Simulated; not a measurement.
# GeH$_{4}$Cl: molecular dynamics (part 1 of 3)

System: GeH$_{4}$Cl, multiplicity 2.
Method: UHF/def2-SVP.

It belongs to a series of runs on one base structure; here: dynamics from the highest image of the converged band. Figures and captions count atoms from 1; the log counts them from 0 in places.

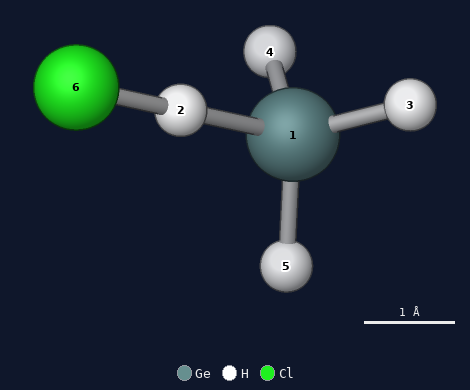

Figure 1. The structure as given in the input (ball-and-stick view, seen at a tilt; atoms are numbered from 1 in the order of the input). Sticks mark near contacts.

## Key numbers

```tsv
quantity	value
outcome	finished
mean temperature over the second half	1220 K
trajectory	200 steps, 100 fs
ensemble	nve
temperature in the input	300.0 K
time step	0.5 fs
potential energy (last step)	−69027.9828 eV
mean-field energy (last step)	−69027.9828 eV
⟨S²⟩ (last step)	0.754
largest force (length of the vector) (last step)	5.113 eV/Å
hardware	1 thread of Arm Neoverse V1, 24 GiB of memory available, shared host
wall time	4.6 min
peak memory	0.15 GiB
```

## Notes

So short a trajectory is not equilibrated.

## The input
```yaml
crystal:
  periodic: [false, false, false]
  atoms:
    - { symbol: Ge, position_ang: [-0.000385, 0.0, 0.005892] }
    - { symbol: H, position_ang: [-0.002293, 0.0, 1.717297] }
    - { symbol: H, position_ang: [1.462308, 0.0, -0.437673] }
    - { symbol: H, position_ang: [-0.730687, 1.26615, -0.441104] }
    - { symbol: H, position_ang: [-0.730687, -1.26615, -0.441104] }
    - { symbol: Cl, position_ang: [0.003344, 0.0, 3.318094] }
magnetization:
  spin_polarized: true
  initial_magnetization: 1
basis:
  gaussian: { orbitals: def2-SVP }
hamiltonian:
  xc: hf
md:
  timestep: 0.5
  n_steps: 200
  ensemble: nve
  temperature: 300.0
  initial_velocities: maxwell_boltzmann
  seed: 6235
```

Command:
```bash
dft run input.yaml --threads 1 --pin off --max-ram 2048MiB --backend cpu --events-out ev --progress --plain --runs-dir out
```

## What the program printed
```
Engine: dft, aarch64-unknown-linux-gnu
Functional definition: HF
  exchange = exact_x
  correlation = 0
737 factors; integrals over basis functions are off by at most 3.7e-4 eV
mean field evaluation 1: about -69026.2459 eV, gradient 1.1e1 eV
mean field evaluation 2: about -69026.2472 eV, gradient 1.1e1 eV
mean field evaluation 4: about -69027.4771 eV, gradient 2.0e0 eV
mean field evaluation 8: about -69027.5628 eV, gradient 2.3e-1 eV
mean field -69027.56461311 eV, -2536.7162109682 hartree, gradient 1.4e-5 eV, S^2 0.779775; 0 other end points of the search recorded, 0 dependent functions left out
the calculation of the forces begins
reference -69027.56461311 eV, -2536.7162109682 hartree; 27, 26 occupied and 43, 44 virtual orbitals, 737 factors
md step     0: t =     0.00 fs  T =   300.0 K  F+E_penalty+E_count = -69027.56461311 eV  E_kin = 0.155112 eV  conserved = -69027.40950112 eV  (36 SCF iters)
these checks for a lower state are left out or cut short: starts, cluster_reference, orbital_swaps, neighbouring_geometries, increment
737 factors; integrals over basis functions are off by at most 3.9e-4 eV
mean field evaluation 16: about -69027.5632 eV, gradient 1.7e-2 eV
mean field -69027.56323720 eV, -2536.7161604043 hartree, gradient 3.6e-5 eV, S^2 0.779897; 0 other end points of the search recorded, 0 dependent functions left out
the calculation of the forces begins
reference -69027.56323720 eV, -2536.7161604043 hartree; 27, 26 occupied and 43, 44 virtual orbitals, 737 factors
md step     1: t =     0.50 fs  T =   297.4 K  F+E_penalty+E_count = -69027.56323720 eV  E_kin = 0.153751 eV  conserved = -69027.40948661 eV  (30 SCF iters)
[... from here on the SCF iterations and repeated set-up lines of each step are left out, up to the last step ...]
md step     2: t =     1.00 fs  T =   290.5 K  F+E_penalty+E_count = -69027.55963238 eV  E_kin = 0.150196 eV  conserved = -69027.40943633 eV  (30 SCF iters)
md step     3: t =     1.50 fs  T =   280.9 K  F+E_penalty+E_count = -69027.55461202 eV  E_kin = 0.145258 eV  conserved = -69027.40935448 eV  (30 SCF iters)
md step     4: t =     2.00 fs  T =   271.2 K  F+E_penalty+E_count = -69027.54948213 eV  E_kin = 0.140230 eV  conserved = -69027.40925207 eV  (30 SCF iters)
md step     5: t =     2.50 fs  T =   264.4 K  F+E_penalty+E_count = -69027.54586935 eV  E_kin = 0.136725 eV  conserved = -69027.40914405 eV  (30 SCF iters)
md step     6: t =     3.00 fs  T =   263.9 K  F+E_penalty+E_count = -69027.54548514 eV  E_kin = 0.136438 eV  conserved = -69027.40904675 eV  (30 SCF iters)
md step     7: t =     3.50 fs  T =   272.5 K  F+E_penalty+E_count = -69027.54987741 eV  E_kin = 0.140904 eV  conserved = -69027.40897348 eV  (29 SCF iters)
md step     8: t =     4.00 fs  T =   292.6 K  F+E_penalty+E_count = -69027.56023114 eV  E_kin = 0.151298 eV  conserved = -69027.40893275 eV  (29 SCF iters)
md step     9: t =     4.50 fs  T =   325.5 K  F+E_penalty+E_count = -69027.57724845 eV  E_kin = 0.168319 eV  conserved = -69027.40892987 eV  (29 SCF iters)
md step    10: t =     5.00 fs  T =   371.6 K  F+E_penalty+E_count = -69027.60108181 eV  E_kin = 0.192107 eV  conserved = -69027.40897495 eV  (26 SCF iters)
md step    11: t =     5.50 fs  T =   429.6 K  F+E_penalty+E_count = -69027.63121372 eV  E_kin = 0.222121 eV  conserved = -69027.40909299 eV  (27 SCF iters)
md step    12: t =     6.00 fs  T =   496.7 K  F+E_penalty+E_count = -69027.66612895 eV  E_kin = 0.256795 eV  conserved = -69027.40933376 eV  (27 SCF iters)
md step    13: t =     6.50 fs  T =   566.5 K  F+E_penalty+E_count = -69027.70265738 eV  E_kin = 0.292893 eV  conserved = -69027.40976466 eV  (36 SCF iters)
md step    14: t =     7.00 fs  T =   627.9 K  F+E_penalty+E_count = -69027.73509732 eV  E_kin = 0.324665 eV  conserved = -69027.41043234 eV  (37 SCF iters)
md step    15: t =     7.50 fs  T =   664.2 K  F+E_penalty+E_count = -69027.75471499 eV  E_kin = 0.343437 eV  conserved = -69027.41127789 eV  (36 SCF iters)
md step    16: t =     8.00 fs  T =   655.3 K  F+E_penalty+E_count = -69027.75086244 eV  E_kin = 0.338833 eV  conserved = -69027.41202984 eV  (36 SCF iters)
md step    17: t =     8.50 fs  T =   586.0 K  F+E_penalty+E_count = -69027.71516763 eV  E_kin = 0.302984 eV  conserved = -69027.41218404 eV  (35 SCF iters)
md step    18: t =     9.00 fs  T =   459.5 K  F+E_penalty+E_count = -69027.64883624 eV  E_kin = 0.237591 eV  conserved = -69027.41124513 eV  (36 SCF iters)
md step    19: t =     9.50 fs  T =   309.3 K  F+E_penalty+E_count = -69027.56920088 eV  E_kin = 0.159913 eV  conserved = -69027.40928754 eV  (37 SCF iters)
md step    20: t =    10.00 fs  T =   193.7 K  F+E_penalty+E_count = -69027.50752623 eV  E_kin = 0.100170 eV  conserved = -69027.40735660 eV  (37 SCF iters)
md step    21: t =    10.50 fs  T =   167.0 K  F+E_penalty+E_count = -69027.49320366 eV  E_kin = 0.086335 eV  conserved = -69027.40686832 eV  (37 SCF iters)
md step    22: t =    11.00 fs  T =   242.4 K  F+E_penalty+E_count = -69027.53353619 eV  E_kin = 0.125312 eV  conserved = -69027.40822387 eV  (39 SCF iters)
md step    23: t =    11.50 fs  T =   382.5 K  F+E_penalty+E_count = -69027.60813366 eV  E_kin = 0.197766 eV  conserved = -69027.41036722 eV  (37 SCF iters)
md step    24: t =    12.00 fs  T =   525.9 K  F+E_penalty+E_count = -69027.68383123 eV  E_kin = 0.271909 eV  conserved = -69027.41192244 eV  (36 SCF iters)
md step    25: t =    12.50 fs  T =   623.7 K  F+E_penalty+E_count = -69027.73480477 eV  E_kin = 0.322473 eV  conserved = -69027.41233185 eV  (38 SCF iters)
md step    26: t =    13.00 fs  T =   657.3 K  F+E_penalty+E_count = -69027.75171330 eV  E_kin = 0.339841 eV  conserved = -69027.41187201 eV  (37 SCF iters)
md step    27: t =    13.50 fs  T =   633.5 K  F+E_penalty+E_count = -69027.73863338 eV  E_kin = 0.327555 eV  conserved = -69027.41107849 eV  (38 SCF iters)
md step    28: t =    14.00 fs  T =   570.9 K  F+E_penalty+E_count = -69027.70553740 eV  E_kin = 0.295200 eV  conserved = -69027.41033750 eV  (38 SCF iters)
md step    29: t =    14.50 fs  T =   488.7 K  F+E_penalty+E_count = -69027.66246271 eV  E_kin = 0.252661 eV  conserved = -69027.40980131 eV  (39 SCF iters)
md step    30: t =    15.00 fs  T =   401.4 K  F+E_penalty+E_count = -69027.61697954 eV  E_kin = 0.207515 eV  conserved = -69027.40946415 eV  (40 SCF iters)
md step    31: t =    15.50 fs  T =   318.7 K  F+E_penalty+E_count = -69027.57402476 eV  E_kin = 0.164766 eV  conserved = -69027.40925894 eV  (41 SCF iters)
md step    32: t =    16.00 fs  T =   246.8 K  F+E_penalty+E_count = -69027.53673481 eV  E_kin = 0.127618 eV  conserved = -69027.40911670 eV  (42 SCF iters)
md step    33: t =    16.50 fs  T =   190.3 K  F+E_penalty+E_count = -69027.50737638 eV  E_kin = 0.098385 eV  conserved = -69027.40899160 eV  (42 SCF iters)
md step    34: t =    17.00 fs  T =   153.0 K  F+E_penalty+E_count = -69027.48798308 eV  E_kin = 0.079120 eV  conserved = -69027.40886323 eV  (33 SCF iters)
md step    35: t =    17.50 fs  T =   139.0 K  F+E_penalty+E_count = -69027.48062721 eV  E_kin = 0.071893 eV  conserved = -69027.40873372 eV  (33 SCF iters)
md step    36: t =    18.00 fs  T =   152.3 K  F+E_penalty+E_count = -69027.48736921 eV  E_kin = 0.078746 eV  conserved = -69027.40862341 eV  (34 SCF iters)
md step    37: t =    18.50 fs  T =   196.1 K  F+E_penalty+E_count = -69027.50994197 eV  E_kin = 0.101371 eV  conserved = -69027.40857107 eV  (42 SCF iters)
md step    38: t =    19.00 fs  T =   271.8 K  F+E_penalty+E_count = -69027.54917259 eV  E_kin = 0.140534 eV  conserved = -69027.40863883 eV  (39 SCF iters)
md step    39: t =    19.50 fs  T =   377.5 K  F+E_penalty+E_count = -69027.60408089 eV  E_kin = 0.195164 eV  conserved = -69027.40891681 eV  (40 SCF iters)
md step    40: t =    20.00 fs  T =   505.0 K  F+E_penalty+E_count = -69027.67060530 eV  E_kin = 0.261090 eV  conserved = -69027.40951501 eV  (39 SCF iters)
md step    41: t =    20.50 fs  T =   637.5 K  F+E_penalty+E_count = -69027.74012730 eV  E_kin = 0.329612 eV  conserved = -69027.41051499 eV  (38 SCF iters)
md step    42: t =    21.00 fs  T =   747.9 K  F+E_penalty+E_count = -69027.79855659 eV  E_kin = 0.386698 eV  conserved = -69027.41185906 eV  (36 SCF iters)
md step    43: t =    21.50 fs  T =   801.6 K  F+E_penalty+E_count = -69027.82763002 eV  E_kin = 0.414439 eV  conserved = -69027.41319139 eV  (39 SCF iters)
md step    44: t =    22.00 fs  T =   767.6 K  F+E_penalty+E_count = -69027.81067110 eV  E_kin = 0.396905 eV  conserved = -69027.41376594 eV  (36 SCF iters)
md step    45: t =    22.50 fs  T =   640.2 K  F+E_penalty+E_count = -69027.74373585 eV  E_kin = 0.331027 eV  conserved = -69027.41270869 eV  (37 SCF iters)
md step    46: t =    23.00 fs  T =   459.6 K  F+E_penalty+E_count = -69027.64753384 eV  E_kin = 0.237637 eV  conserved = -69027.40989665 eV  (36 SCF iters)
md step    47: t =    23.50 fs  T =   310.2 K  F+E_penalty+E_count = -69027.56724583 eV  E_kin = 0.160388 eV  conserved = -69027.40685798 eV  (38 SCF iters)
md step    48: t =    24.00 fs  T =   276.6 K  F+E_penalty+E_count = -69027.54898590 eV  E_kin = 0.142989 eV  conserved = -69027.40599655 eV  (38 SCF iters)
md step    49: t =    24.50 fs  T =   382.0 K  F+E_penalty+E_count = -69027.60556841 eV  E_kin = 0.197496 eV  conserved = -69027.40807283 eV  (38 SCF iters)
md step    50: t =    25.00 fs  T =   569.9 K  F+E_penalty+E_count = -69027.70596208 eV  E_kin = 0.294675 eV  conserved = -69027.41128728 eV  (36 SCF iters)
md step    51: t =    25.50 fs  T =   748.7 K  F+E_penalty+E_count = -69027.80049936 eV  E_kin = 0.387093 eV  conserved = -69027.41340682 eV  (37 SCF iters)
md step    52: t =    26.00 fs  T =   850.7 K  F+E_penalty+E_count = -69027.85357890 eV  E_kin = 0.439869 eV  conserved = -69027.41371034 eV  (38 SCF iters)
md step    53: t =    26.50 fs  T =   857.5 K  F+E_penalty+E_count = -69027.85614663 eV  E_kin = 0.443370 eV  conserved = -69027.41277696 eV  (40 SCF iters)
md step    54: t =    27.00 fs  T =   787.9 K  F+E_penalty+E_count = -69027.81880915 eV  E_kin = 0.407363 eV  conserved = -69027.41144642 eV  (41 SCF iters)
md step    55: t =    27.50 fs  T =   676.0 K  F+E_penalty+E_count = -69027.75975770 eV  E_kin = 0.349505 eV  conserved = -69027.41025221 eV  (40 SCF iters)
md step    56: t =    28.00 fs  T =   555.1 K  F+E_penalty+E_count = -69027.69639777 eV  E_kin = 0.287017 eV  conserved = -69027.40938117 eV  (43 SCF iters)
md step    57: t =    28.50 fs  T =   450.9 K  F+E_penalty+E_count = -69027.64196946 eV  E_kin = 0.233148 eV  conserved = -69027.40882100 eV  (42 SCF iters)
md step    58: t =    29.00 fs  T =   380.6 K  F+E_penalty+E_count = -69027.60528770 eV  E_kin = 0.196795 eV  conserved = -69027.40849261 eV  (43 SCF iters)
md step    59: t =    29.50 fs  T =   354.6 K  F+E_penalty+E_count = -69027.59165859 eV  E_kin = 0.183330 eV  conserved = -69027.40832822 eV  (43 SCF iters)
md step    60: t =    30.00 fs  T =   378.0 K  F+E_penalty+E_count = -69027.60376247 eV  E_kin = 0.195456 eV  conserved = -69027.40830643 eV  (35 SCF iters)
md step    61: t =    30.50 fs  T =   451.5 K  F+E_penalty+E_count = -69027.64192277 eV  E_kin = 0.233458 eV  conserved = -69027.40846522 eV  (42 SCF iters)
md step    62: t =    31.00 fs  T =   569.9 K  F+E_penalty+E_count = -69027.70355949 eV  E_kin = 0.294664 eV  conserved = -69027.40889502 eV  (42 SCF iters)
md step    63: t =    31.50 fs  T =   719.9 K  F+E_penalty+E_count = -69027.78193756 eV  E_kin = 0.372231 eV  conserved = -69027.40970703 eV  (42 SCF iters)
md step    64: t =    32.00 fs  T =   877.6 K  F+E_penalty+E_count = -69027.86472279 eV  E_kin = 0.453762 eV  conserved = -69027.41096075 eV  (40 SCF iters)
md step    65: t =    32.50 fs  T =  1007.6 K  F+E_penalty+E_count = -69027.93349334 eV  E_kin = 0.520961 eV  conserved = -69027.41253241 eV  (38 SCF iters)
md step    66: t =    33.00 fs  T =  1068.2 K  F+E_penalty+E_count = -69027.96621194 eV  E_kin = 0.552278 eV  conserved = -69027.41393412 eV  (37 SCF iters)
md step    67: t =    33.50 fs  T =  1026.8 K  F+E_penalty+E_count = -69027.94514425 eV  E_kin = 0.530905 eV  conserved = -69027.41423913 eV  (38 SCF iters)
md step    68: t =    34.00 fs  T =   886.0 K  F+E_penalty+E_count = -69027.87062142 eV  E_kin = 0.458114 eV  conserved = -69027.41250748 eV  (37 SCF iters)
md step    69: t =    34.50 fs  T =   704.9 K  F+E_penalty+E_count = -69027.77341119 eV  E_kin = 0.364441 eV  conserved = -69027.40897062 eV  (38 SCF iters)
md step    70: t =    35.00 fs  T =   585.9 K  F+E_penalty+E_count = -69027.70882269 eV  E_kin = 0.302927 eV  conserved = -69027.40589559 eV  (38 SCF iters)
md step    71: t =    35.50 fs  T =   612.7 K  F+E_penalty+E_count = -69027.72277681 eV  E_kin = 0.316811 eV  conserved = -69027.40596630 eV  (37 SCF iters)
md step    72: t =    36.00 fs  T =   783.3 K  F+E_penalty+E_count = -69027.81416108 eV  E_kin = 0.404983 eV  conserved = -69027.40917830 eV  (38 SCF iters)
md step    73: t =    36.50 fs  T =  1009.8 K  F+E_penalty+E_count = -69027.93493539 eV  E_kin = 0.522098 eV  conserved = -69027.41283737 eV  (37 SCF iters)
md step    74: t =    37.00 fs  T =  1186.3 K  F+E_penalty+E_count = -69028.02800215 eV  E_kin = 0.613342 eV  conserved = -69027.41466053 eV  (36 SCF iters)
md step    75: t =    37.50 fs  T =  1251.4 K  F+E_penalty+E_count = -69028.06141835 eV  E_kin = 0.647023 eV  conserved = -69027.41439489 eV  (37 SCF iters)
md step    76: t =    38.00 fs  T =  1202.4 K  F+E_penalty+E_count = -69028.03462902 eV  E_kin = 0.621668 eV  conserved = -69027.41296066 eV  (38 SCF iters)
md step    77: t =    38.50 fs  T =  1073.6 K  F+E_penalty+E_count = -69027.96637672 eV  E_kin = 0.555101 eV  conserved = -69027.41127613 eV  (41 SCF iters)
md step    78: t =    39.00 fs  T =   911.3 K  F+E_penalty+E_count = -69027.88100743 eV  E_kin = 0.471168 eV  conserved = -69027.40983966 eV  (41 SCF iters)
md step    79: t =    39.50 fs  T =   757.2 K  F+E_penalty+E_count = -69027.80030826 eV  E_kin = 0.391502 eV  conserved = -69027.40880630 eV  (42 SCF iters)
md step    80: t =    40.00 fs  T =   642.7 K  F+E_penalty+E_count = -69027.74047002 eV  E_kin = 0.332304 eV  conserved = -69027.40816623 eV  (43 SCF iters)
md step    81: t =    40.50 fs  T =   587.7 K  F+E_penalty+E_count = -69027.71175577 eV  E_kin = 0.303887 eV  conserved = -69027.40786853 eV  (43 SCF iters)
md step    82: t =    41.00 fs  T =   601.7 K  F+E_penalty+E_count = -69027.71900523 eV  E_kin = 0.311123 eV  conserved = -69027.40788196 eV  (36 SCF iters)
md step    83: t =    41.50 fs  T =   684.3 K  F+E_penalty+E_count = -69027.76200041 eV  E_kin = 0.353785 eV  conserved = -69027.40821523 eV  (44 SCF iters)
md step    84: t =    42.00 fs  T =   824.8 K  F+E_penalty+E_count = -69027.83534509 eV  E_kin = 0.426432 eV  conserved = -69027.40891271 eV  (43 SCF iters)
md step    85: t =    42.50 fs  T =  1001.7 K  F+E_penalty+E_count = -69027.92792596 eV  E_kin = 0.517902 eV  conserved = -69027.41002429 eV  (42 SCF iters)
md step    86: t =    43.00 fs  T =  1181.6 K  F+E_penalty+E_count = -69028.02245463 eV  E_kin = 0.610923 eV  conserved = -69027.41153164 eV  (39 SCF iters)
md step    87: t =    43.50 fs  T =  1321.1 K  F+E_penalty+E_count = -69028.09625753 eV  E_kin = 0.683047 eV  conserved = -69027.41321049 eV  (39 SCF iters)
```
